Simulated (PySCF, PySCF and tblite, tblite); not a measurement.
**C6H8: conformers and averaged spectra**

Which conformers does C6H8 (`C#CCCC=C`) populate, and what do their averaged NMR parameters look like?

Computed with tblite 0.8.0 (tight binding) and PySCF 2.14.0 (DFT, with response routines of our own); each step states its level. Atoms count from 0 throughout.

## 1. The molecule as given

14 atoms, charge 0, multiplicity 1; geometry from: MMFF94s geometry.

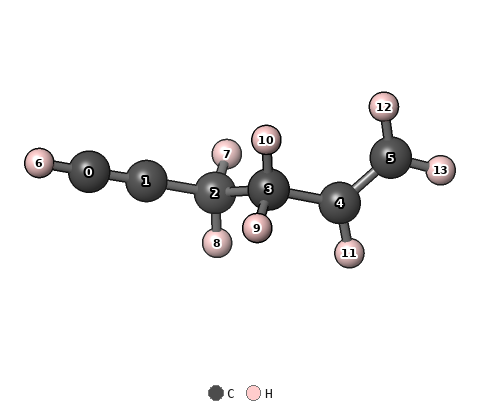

The starting geometry (carbon dark grey, hydrogen pink), atoms numbered.

## 2. GFN2-xTB relaxation, conformer 1

What the job is given:

```
{"job": {"xc": "GFN2-xTB", "basis": "xTB", "kind": "relax"}, "charge": 0, "multiplicity": 1}
C      3.303500     0.390400    -0.422100
C      2.213000     0.052900    -0.027100
C      0.909300    -0.379800     0.485100
C     -0.214300     0.025300    -0.499600
C     -1.563800    -0.437100     0.002200
C     -2.574400     0.393600     0.293800
H      4.251800     0.702400    -0.782600
H      0.724200     0.084100     1.467000
H      0.906600    -1.466200     0.631700
H     -0.034500    -0.436900    -1.469000
H     -0.206900     1.102800    -0.647600
H     -1.721200    -1.511800     0.090900
H     -2.472600     1.473300     0.221800
H     -3.521300     0.006700     0.633400
```

Command:

```sh
OMP_NUM_THREADS=1 python ens_run.py task.json out
```

The driver reads the study from task.json and runs its stages one after another.

What it wrote:

```text
step      E/eV     max force
  0    -457.54194    1.110
  1    -457.55250    1.870
  2    -457.57092    1.121
  3    -457.57825    0.866
  4    -457.58582    0.160
  5    -457.58878    0.148
  6    -457.59080    0.152
  7    -457.59187    0.082
  8    -457.59266    0.063
  9    -457.59313    0.051
 10    -457.59347    0.053
 11    -457.59384    0.059
 12    -457.59431    0.068
 13    -457.59477    0.074
 14    -457.59510    0.047
 15    -457.59535    0.049
 16    -457.59559    0.039
 17    -457.59559    0.039
 18    -457.59569    0.033
 19    -457.59581    0.062
 20    -457.59582    0.112
 21    -457.59590    0.031
 22    -457.59596    0.020
 23    -457.59602    0.037
 24    -457.59605    0.026
 25    -457.59607    0.011
 26    -457.59609    0.018
 27    -457.59611    0.029
 28    -457.59613    0.029
 29    -457.59615    0.017
 30    -457.59616    0.009
 31    -457.59617    0.015
 32    -457.59618    0.016
 33    -457.59619    0.011
 34    -457.59620    0.006
 35    -457.59620    0.005
 36    -457.59620    0.005
 37    -457.59620    0.005
 38    -457.59621    0.002
```

Relaxing gained 0.054 eV and moved the atoms by 0.03 Å on average (rms).

GFN2-xTB relaxation, conformer 2:

What the job is given:

```
{"job": {"xc": "GFN2-xTB", "basis": "xTB", "kind": "relax"}, "charge": 0, "multiplicity": 1}
C      2.977700     0.339900    -0.192100
C      1.852000     0.349800    -0.654100
C      0.504300     0.347900    -1.202300
C     -0.485100    -0.478800    -0.385600
C     -0.820200     0.135200     0.959900
C     -2.052800     0.529100     1.309100
H      3.956800     0.344700     0.207000
H      0.539900    -0.053700    -2.217800
H      0.137500     1.379300    -1.292700
H     -0.075900    -1.488300    -0.194600
H     -1.404800    -0.626500    -0.964500
H     -0.003600     0.254600     1.660900
H     -2.905200     0.426900     0.657800
H     -2.221200     0.966900     2.286700
```

What it wrote:

```text
step      E/eV     max force
  0    -457.51964    1.876
  1    -457.46478    5.128
  2    -457.56359    0.727
  3    -457.56781    0.838
  4    -457.57510    0.165
  5    -457.57886    0.176
  6    -457.58214    0.238
  7    -457.58384    0.130
  8    -457.58489    0.099
  9    -457.58567    0.086
 10    -457.58629    0.093
 11    -457.58687    0.072
 12    -457.58748    0.069
 13    -457.58812    0.093
 14    -457.58864    0.079
 15    -457.58898    0.047
 16    -457.58926    0.047
 17    -457.58961    0.065
 18    -457.59005    0.080
 19    -457.59048    0.060
 20    -457.59084    0.053
 21    -457.59116    0.055
 22    -457.59148    0.070
 23    -457.59179    0.060
 24    -457.59204    0.040
 25    -457.59204    0.040
 26    -457.59214    0.031
 27    -457.59236    0.080
 28    -457.59237    0.144
 29    -457.59250    0.055
 30    -457.59259    0.041
 31    -457.59274    0.071
 32    -457.59290    0.050
 33    -457.59300    0.026
 34    -457.59312    0.034
 35    -457.59320    0.038
 36    -457.59329    0.025
 37    -457.59338    0.026
 38    -457.59349    0.027
 39    -457.59358    0.032
 40    -457.59366    0.027
 41    -457.59374    0.025
 42    -457.59386    0.035
 43    -457.59397    0.037
 44    -457.59407    0.030
 45    -457.59418    0.028
 46    -457.59431    0.032
 47    -457.59451    0.051
 48    -457.59473    0.052
 49    -457.59494    0.036
 50    -457.59510    0.032
 51    -457.59522    0.028
 52    -457.59532    0.025
 53    -457.59539    0.018
 54    -457.59545    0.021
 55    -457.59549    0.023
 56    -457.59554    0.026
 57    -457.59559    0.020
 58    -457.59564    0.018
 59    -457.59570    0.018
 60    -457.59574    0.015
 61    -457.59578    0.016
 62    -457.59582    0.018
 63    -457.59587    0.020
 64    -457.59594    0.028
 65    -457.59604    0.032
 66    -457.59610    0.023
 67    -457.59614    0.014
 68    -457.59617    0.013
 69    -457.59620    0.018
 70    -457.59623    0.019
 71    -457.59626    0.015
 72    -457.59628    0.012
 73    -457.59630    0.011
 74    -457.59632    0.013
 75    -457.59633    0.009
 76    -457.59634    0.009
 77    -457.59636    0.011
 78    -457.59637    0.014
 79    -457.59639    0.011
 80    -457.59639    0.006
 81    -457.59640    0.006
 82    -457.59640    0.010
 83    -457.59641    0.010
 84    -457.59641    0.006
 85    -457.59642    0.004
```

Gain 0.077 eV; displacement 0.11 Å root mean square.

GFN2-xTB relaxation, conformer 3:

What the job is given:

```
{"job": {"xc": "GFN2-xTB", "basis": "xTB", "kind": "relax"}, "charge": 0, "multiplicity": 1}
C      2.266000     1.501300    -0.066500
C      1.732500     0.443200    -0.266200
C      1.113200    -0.873500    -0.485900
C     -0.388400    -0.739500    -0.825100
C     -1.224700    -0.343700     0.376000
C     -1.986400     0.760600     0.407300
H      2.716300     2.453800     0.102400
H      1.255900    -1.510300     0.389700
H      1.613200    -1.363800    -1.329300
H     -0.755400    -1.725400    -1.153300
H     -0.535400    -0.051200    -1.653000
H     -1.209400    -1.004600     1.235600
H     -2.036900     1.452100    -0.417100
H     -2.561100     1.000700     1.290400
```

What it wrote:

```text
step      E/eV     max force
  0    -457.51898    1.363
  1    -457.54377    1.131
  2    -457.56014    0.604
  3    -457.56191    1.198
  4    -457.57181    0.240
  5    -457.57454    0.219
  6    -457.57675    0.126
  7    -457.57785    0.101
  8    -457.57865    0.072
  9    -457.57903    0.049
 10    -457.57935    0.049
 11    -457.57977    0.061
 12    -457.58034    0.071
 13    -457.58087    0.071
 14    -457.58123    0.050
 15    -457.58149    0.036
 16    -457.58149    0.036
 17    -457.58161    0.044
 18    -457.58179    0.175
 19    -457.58196    0.097
 20    -457.58208    0.053
 21    -457.58220    0.032
 22    -457.58242    0.059
 23    -457.58254    0.056
 24    -457.58271    0.033
 25    -457.58287    0.036
 26    -457.58307    0.055
 27    -457.58328    0.059
 28    -457.58346    0.041
 29    -457.58364    0.038
 30    -457.58386    0.051
 31    -457.58413    0.059
 32    -457.58437    0.045
 33    -457.58454    0.037
 34    -457.58467    0.030
 35    -457.58480    0.036
 36    -457.58492    0.034
 37    -457.58501    0.022
 38    -457.58506    0.022
 39    -457.58510    0.023
 40    -457.58518    0.034
 41    -457.58527    0.032
 42    -457.58534    0.023
 43    -457.58539    0.026
 44    -457.58545    0.028
 45    -457.58555    0.043
 46    -457.58572    0.051
 47    -457.58594    0.038
 48    -457.58615    0.030
 49    -457.58632    0.032
 50    -457.58649    0.051
 51    -457.58665    0.054
 52    -457.58681    0.040
 53    -457.58693    0.035
 54    -457.58701    0.025
 55    -457.58708    0.030
 56    -457.58714    0.024
 57    -457.58719    0.020
 58    -457.58725    0.021
 59    -457.58732    0.030
 60    -457.58741    0.040
 61    -457.58750    0.032
 62    -457.58755    0.018
 63    -457.58759    0.019
 64    -457.58764    0.028
 65    -457.58770    0.031
 66    -457.58776    0.026
 67    -457.58780    0.010
 68    -457.58781    0.007
 69    -457.58781    0.007
 70    -457.58782    0.008
 71    -457.58782    0.005
 72    -457.58783    0.005
 73    -457.58783    0.006
 74    -457.58783    0.005
 75    -457.58784    0.004
 76    -457.58784    0.004
```

Relaxing gained 0.069 eV and moved the atoms by 0.12 Å on average (rms).

## 3. GFN2-xTB relaxation, conformer 4

What the job is given:

```
{"job": {"xc": "GFN2-xTB", "basis": "xTB", "kind": "relax"}, "charge": 0, "multiplicity": 1}
C      2.699500     0.041100     0.251600
C      1.677700    -0.153400    -0.377400
C      0.457900    -0.408200    -1.129300
C     -0.699600    -0.903000    -0.257900
C     -1.374300     0.064800     0.689900
C     -1.127700     1.373900     0.820500
H      3.584400     0.226900     0.802100
H      0.667500    -1.162300    -1.888200
H      0.154600     0.495300    -1.675500
H     -0.350400    -1.759800     0.356400
H     -1.483800    -1.306700    -0.912900
H     -2.159900    -0.369600     1.306300
H     -0.365900     1.893000     0.260100
H     -1.680900     1.967600     1.535300
```

What it wrote:

```text
step      E/eV     max force
  0    -457.47734    1.748
  1    -457.42898    4.737
  2    -457.51430    0.665
  3    -457.51815    0.787
  4    -457.52539    0.175
  5    -457.53005    0.191
  6    -457.53387    0.261
  7    -457.53589    0.138
  8    -457.53708    0.086
  9    -457.53805    0.106
 10    -457.53886    0.116
 11    -457.53970    0.084
 12    -457.54079    0.101
 13    -457.54220    0.141
 14    -457.54365    0.139
 15    -457.54476    0.080
 16    -457.54558    0.072
 17    -457.54643    0.108
 18    -457.54737    0.135
 19    -457.54810    0.089
 20    -457.54852    0.049
 21    -457.54880    0.050
 22    -457.54912    0.083
 23    -457.54953    0.086
 24    -457.54994    0.059
 25    -457.55030    0.056
 26    -457.55063    0.078
 27    -457.55095    0.080
 28    -457.55124    0.053
 29    -457.55149    0.042
 30    -457.55177    0.063
 31    -457.55216    0.096
 32    -457.55267    0.101
 33    -457.55318    0.063
 34    -457.55353    0.049
 35    -457.55378    0.049
 36    -457.55405    0.058
 37    -457.55436    0.055
 38    -457.55464    0.034
 39    -457.55464    0.034
 40    -457.55475    0.033
 41    -457.55493    0.123
 42    -457.55498    0.145
 43    -457.55513    0.053
 44    -457.55523    0.032
 45    -457.55538    0.062
 46    -457.55550    0.042
 47    -457.55562    0.029
 48    -457.55578    0.046
 49    -457.55592    0.051
 50    -457.55600    0.028
 51    -457.55606    0.021
 52    -457.55615    0.036
 53    -457.55627    0.053
 54    -457.55640    0.045
 55    -457.55650    0.037
 56    -457.55659    0.029
 57    -457.55669    0.042
 58    -457.55679    0.039
 59    -457.55689    0.030
 60    -457.55700    0.038
 61    -457.55715    0.043
 62    -457.55732    0.056
 63    -457.55747    0.042
 64    -457.55757    0.028
 65    -457.55766    0.032
 66    -457.55776    0.051
 67    -457.55785    0.045
 68    -457.55791    0.021
 69    -457.55793    0.012
 70    -457.55795    0.020
 71    -457.55798    0.029
 72    -457.55801    0.029
 73    -457.55805    0.019
 74    -457.55807    0.015
 75    -457.55810    0.028
 76    -457.55814    0.038
 77    -457.55819    0.034
 78    -457.55824    0.018
 79    -457.55828    0.015
 80    -457.55830    0.019
 81    -457.55832    0.016
 82    -457.55833    0.008
 83    -457.55835    0.010
 84    -457.55836    0.021
 85    -457.55839    0.025
 86    -457.55840    0.017
 87    -457.55841    0.008
 88    -457.55842    0.007
 89    -457.55843    0.013
 90    -457.55843    0.012
 91    -457.55844    0.006
 92    -457.55844    0.005
 93    -457.55844    0.007
 94    -457.55845    0.007
 95    -457.55845    0.005
 96    -457.55845    0.004
 97    -457.55845    0.007
 98    -457.55846    0.009
 99    -457.55846    0.007
100    -457.55846    0.004
101    -457.55846    0.004
102    -457.55846    0.006
103    -457.55846    0.006
104    -457.55846    0.005
105    -457.55846    0.002
```

Gain 0.081 eV; displacement 0.15 Å root mean square.

GFN2-xTB relaxation, conformer 5:

What the job is given:

```
{"job": {"xc": "GFN2-xTB", "basis": "xTB", "kind": "relax"}, "charge": 0, "multiplicity": 1}
C      3.239500     0.143800    -0.678400
C      2.034900    -0.000600    -0.672000
C      0.588500    -0.196600    -0.645400
C     -0.013500     0.182500     0.707400
C     -1.506300     0.027500     0.878700
C     -2.391100    -0.387600    -0.050400
H      4.288800     0.284200    -0.695700
H      0.355800    -1.233200    -0.884700
H      0.135300     0.424700    -1.432100
H      0.241200     1.215100     0.954800
H      0.460400    -0.441500     1.489800
H     -1.892700     0.296900     1.856400
H     -2.101800    -0.675600    -1.041900
H     -3.439600    -0.448000     0.191100
```

What it wrote:

```text
step      E/eV     max force
  0    -457.49660    1.707
  1    -457.47162    3.867
  2    -457.53316    1.334
  3    -457.53481    1.289
  4    -457.54930    0.212
  5    -457.55249    0.155
  6    -457.55875    0.291
  7    -457.56067    0.161
  8    -457.56175    0.089
  9    -457.56251    0.100
 10    -457.56326    0.121
 11    -457.56393    0.085
 12    -457.56473    0.091
 13    -457.56573    0.141
 14    -457.56686    0.162
 15    -457.56779    0.097
 16    -457.56839    0.048
 17    -457.56880    0.064
 18    -457.56908    0.074
 19    -457.56925    0.042
 20    -457.56933    0.023
 21    -457.56933    0.023
 22    -457.56937    0.017
 23    -457.56942    0.015
 24    -457.56943    0.034
 25    -457.56945    0.020
 26    -457.56948    0.015
 27    -457.56949    0.010
 28    -457.56950    0.006
 29    -457.56950    0.007
 30    -457.56951    0.007
 31    -457.56951    0.007
 32    -457.56952    0.006
 33    -457.56952    0.008
 34    -457.56953    0.010
 35    -457.56955    0.008
 36    -457.56956    0.008
 37    -457.56956    0.009
 38    -457.56957    0.009
 39    -457.56958    0.008
 40    -457.56959    0.009
 41    -457.56960    0.008
 42    -457.56961    0.007
 43    -457.56961    0.006
 44    -457.56961    0.007
 45    -457.56962    0.005
 46    -457.56962    0.003
```

Gain 0.073 eV; displacement 0.05 Å root mean square.

## 4. DFT optimisation, start 1: PBE0-D3(BJ)/def2-SVP

What the job is given:

```
{"job": {"kind": "geom", "xc": "PBE0", "basis": "def2-SVP", "d3": "d3bj", "grid": 1, "maxiter": 40}, "charge": 0, "multiplicity": 1}
C      3.259079     0.387033    -0.422235
C      2.196313     0.035536     0.000296
C      0.894650    -0.377702     0.480637
C     -0.215121     0.028311    -0.503981
C     -1.551464    -0.424364    -0.010704
C     -2.547663     0.383939     0.297533
H      4.197585     0.689900    -0.779090
H      0.707501     0.086641     1.453469
H      0.891961    -1.463735     0.614257
H     -0.007727    -0.432076    -1.474454
H     -0.207587     1.112273    -0.632864
H     -1.664050    -1.495808     0.101438
H     -2.460442     1.453691     0.196788
H     -3.493714     0.015887     0.656743
```

What it wrote:

```text
step      E/eV     max force
  0     -6337.64711   1.2226
  1     -6337.71194   0.1810
  2     -6337.71283   0.0298
  3     -6337.71303   0.0214
```

It took 17 s on 1 thread of Arm Neoverse V2, shared host; peak memory 0.5 GiB.

Gain 0.066 eV; displacement 0.04 Å root mean square.

## 5. DFT optimisation, start 2: PBE0-D3(BJ)/def2-SVP

What the job is given:

```
{"job": {"kind": "geom", "xc": "PBE0", "basis": "def2-SVP", "d3": "d3bj", "grid": 1, "maxiter": 40}, "charge": 0, "multiplicity": 1}
C      2.866476     0.357428    -0.088983
C      1.794070     0.359345    -0.619718
C      0.486920     0.333565    -1.243131
C     -0.517637    -0.491279    -0.419944
C     -0.774510     0.142215     0.909877
C     -1.962925     0.520796     1.339666
H      3.811069     0.366651     0.366843
H      0.583171    -0.100002    -2.243098
H      0.119693     1.359051    -1.346432
H     -0.106629    -1.493890    -0.268310
H     -1.451793    -0.582228    -0.978269
H      0.106771     0.295106     1.519289
H     -2.852527     0.380860     0.746312
H     -2.102828     0.979444     2.303732
```

What it wrote:

```text
step      E/eV     max force
  0     -6337.65165   1.2456
  1     -6337.71754   0.1674
  2     -6337.71828   0.0276
  3     -6337.71872   0.0247
```

Run time: 17 s. Hardware: 1 thread of Arm Neoverse V2, shared host; peak memory 0.5 GiB.

Relaxing gained 0.067 eV and moved the atoms by 0.06 Å on average (rms).

## 6. DFT optimisation, start 3: PBE0-D3(BJ)/def2-SVP

What the job is given:

```
{"job": {"kind": "geom", "xc": "PBE0", "basis": "def2-SVP", "d3": "d3bj", "grid": 1, "maxiter": 40}, "charge": 0, "multiplicity": 1}
C      2.108798     1.489938     0.005575
C      1.662991     0.405179    -0.230012
C      1.097526    -0.895120    -0.525780
C     -0.406144    -0.790152    -0.829995
C     -1.165752    -0.305724     0.363205
C     -1.882310     0.801131     0.393154
H      2.508913     2.436075     0.216380
H      1.255515    -1.555394     0.332308
H      1.618877    -1.321748    -1.387962
H     -0.770355    -1.782418    -1.113495
H     -0.561750    -0.111506    -1.670661
H     -1.085055    -0.927818     1.246118
H     -1.972027     1.439540    -0.470563
H     -2.409907     1.117543     1.276737
```

What it wrote:

```text
step      E/eV     max force
  0     -6337.63337   1.2540
  1     -6337.69967   0.2892
  2     -6337.70177   0.1408
  3     -6337.70223   0.0923
  4     -6337.70248   0.0306
  5     -6337.70249   0.0024
```

Run time: 25 s. Hardware: 1 thread of Arm Neoverse V2, shared host; peak memory 0.5 GiB.

Relaxing gained 0.069 eV and moved the atoms by 0.07 Å on average (rms).

## 7. DFT optimisation, start 4: PBE0-D3(BJ)/def2-SVP

What the job is given:

```
{"job": {"kind": "geom", "xc": "PBE0", "basis": "def2-SVP", "d3": "d3bj", "grid": 1, "maxiter": 40}, "charge": 0, "multiplicity": 1}
C      2.557698     0.162805     0.285093
C      1.584845    -0.088099    -0.364620
C      0.408534    -0.417953    -1.143500
C     -0.732895    -0.945723    -0.268259
C     -1.345640     0.059249     0.658956
C     -1.351463     1.370628     0.515503
H      3.408892     0.393296     0.852708
H      0.682639    -1.186218    -1.873411
H      0.075477     0.467568    -1.692037
H     -0.368164    -1.787544     0.329866
H     -1.522752    -1.335788    -0.919358
H     -1.823786    -0.385954     1.523925
H     -0.881169     1.868635    -0.314393
H     -1.822290     2.010147     1.243117
```

What it wrote:

```text
step      E/eV     max force
  0     -6337.59332   1.2295
  1     -6337.66124   0.5069
  2     -6337.67606   0.3825
  3     -6337.66236   0.6560
  4     -6337.68418   0.1754
  5     -6337.68939   0.2043
  6     -6337.69453   0.1704
  7     -6337.69855   0.1252
  8     -6337.69019   0.6072
  9     -6337.70010   0.1239
 10     -6337.70014   0.1113
 11     -6337.70041   0.0524
 12     -6337.70042   0.0628
 13     -6337.70049   0.0209
```

It took 60 s on 1 thread of Arm Neoverse V2, shared host; peak memory 0.51 GiB.

Gain 0.107 eV; displacement 0.27 Å root mean square.

## 8. DFT optimisation, start 5: PBE0-D3(BJ)/def2-SVP

What the job is given:

```
{"job": {"kind": "geom", "xc": "PBE0", "basis": "def2-SVP", "d3": "d3bj", "grid": 1, "maxiter": 40}, "charge": 0, "multiplicity": 1}
C      3.176748     0.141555    -0.677550
C      1.990523    -0.014616    -0.675798
C      0.553722    -0.193707    -0.641144
C     -0.004994     0.181877     0.733940
C     -1.488285     0.029836     0.869116
C     -2.263179    -0.811914     0.211238
H      4.216955     0.273981    -0.692775
H      0.322100    -1.239041    -0.863853
H      0.099452     0.435530    -1.411693
H      0.259570     1.220880     0.957490
H      0.478284    -0.435102     1.498954
H     -1.929157     0.702923     1.595167
H     -1.886859    -1.504745    -0.521752
H     -3.326073    -0.844120     0.381532
```

What it wrote:

```text
step      E/eV     max force
  0     -6337.60343   1.2379
  1     -6337.68737   0.2337
  2     -6337.69461   0.5169
  3     -6337.69314   0.7675
  4     -6337.70642   0.1013
  5     -6337.71342   0.1772
  6     -6337.71680   0.2171
  7     -6337.71928   0.1256
  8     -6337.71987   0.1639
  9     -6337.72031   0.0458
 10     -6337.72037   0.0454
 11     -6337.72040   0.0131
```

Wall time 50 s (1 thread of Arm Neoverse V2, shared host); peak memory 0.51 GiB.

The energy fell by 0.117 eV, and the atoms moved 0.26 Å (root mean square).

(Continued in part 2 of 4.)
